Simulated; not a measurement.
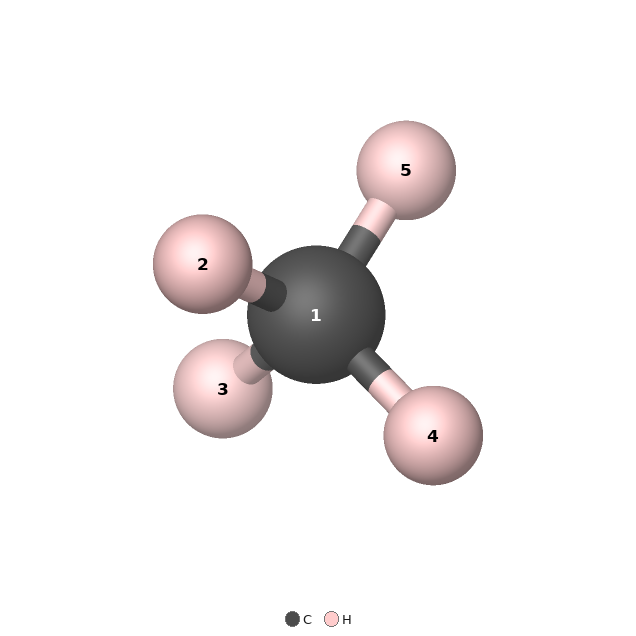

Numbered structure. The computed structure is the end point of a PBE0-D4/def2-TZVP optimisation. No frequency run is at hand to confirm it as a minimum.

List the bonds and their lengths.

```json
{"bond": "C1–H2", "length (Å)": "1.090"}
{"bond": "C1–H3", "length (Å)": "1.090"}
{"bond": "C1–H4", "length (Å)": "1.090"}
{"bond": "C1–H5", "length (Å)": "1.090"}
```

Run time: the PBE0-D4/def2-TZVP relaxation behind this (5 atoms in its input) took 0.7 s of wall time on 4 threads of Arm Neoverse V1. The host was shared, so the time is rough. The program was a development build.
